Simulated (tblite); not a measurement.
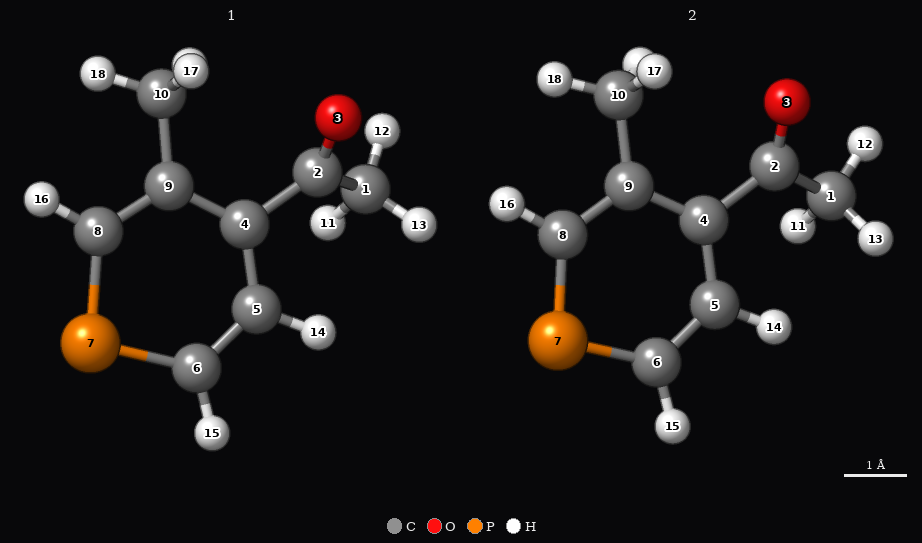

Two geometries of C₈H₉OP, drawn at one scale. One is the start of a relaxation, the other its converged end. The picture is a ball-and-stick view, seen at a tilt.

Level of theory: GFN2-xTB geometry optimisation, gas phase in tblite 0.8.0. 

Which one is relaxed?

Answer. Structure 2 is the relaxed one. The O atom moves most after the best rigid fit: 0.45 Å. Largest moves by element: O 0.45 Å, H 0.43 Å, C 0.17 Å, P 0.15 Å. Among the contacts that change: C–P 1.834 → 1.731 Å, C–C 1.404 → 1.383 Å, C–C 1.515 → 1.498 Å, C–O 1.226 → 1.211 Å. Bond angles that change, for instance: H–C–H 110.9° → 107.8°, C–C–C 124.6° → 121.5°, H–C–H 110.1° → 107.0°. The energy falls by 37.1 kJ/mol in 90 geometry steps.

The GFN2-xTB geometry optimisation behind this (19 atoms in its input) took 0.8 s on one thread of Intel Xeon Platinum 8488C, with a peak memory of 0.18 GiB. The host was shared with other jobs, which can slow a run.
